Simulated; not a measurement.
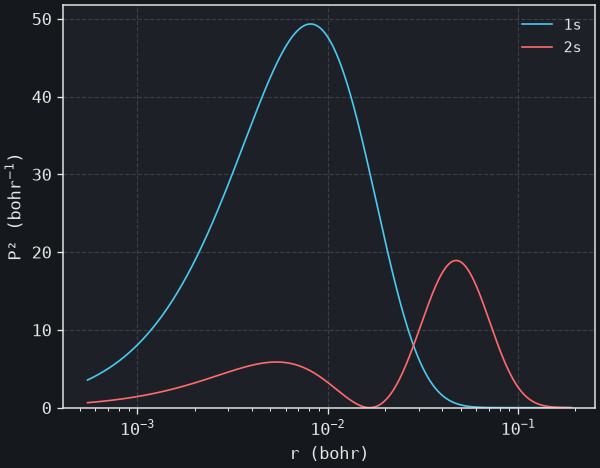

The uranium ion U⁸⁸⁺ in the configuration [He] 2s2. Level of theory: Dirac Kohn-Sham, BLYP, spin-unpolarised, spherical densities, finite nucleus. Computed with the in-house radial solver.

The plot shows the radial probability densities P² (large components) of 2s and 1s.

What does the plot show?

1s: outer maximum at 0.00812 bohr, ⟨r⟩ = 0.0136 bohr, 0 nodes, eigenvalue −128.2 keV; 2s: outer maximum at 0.0474 bohr, ⟨r⟩ = 0.0545 bohr, 1 node, eigenvalue −32.30 keV.

Run time: the run behind this took 0.03 s (wall time) on one thread of Intel Xeon Platinum 8375C. The host was shared with other jobs.
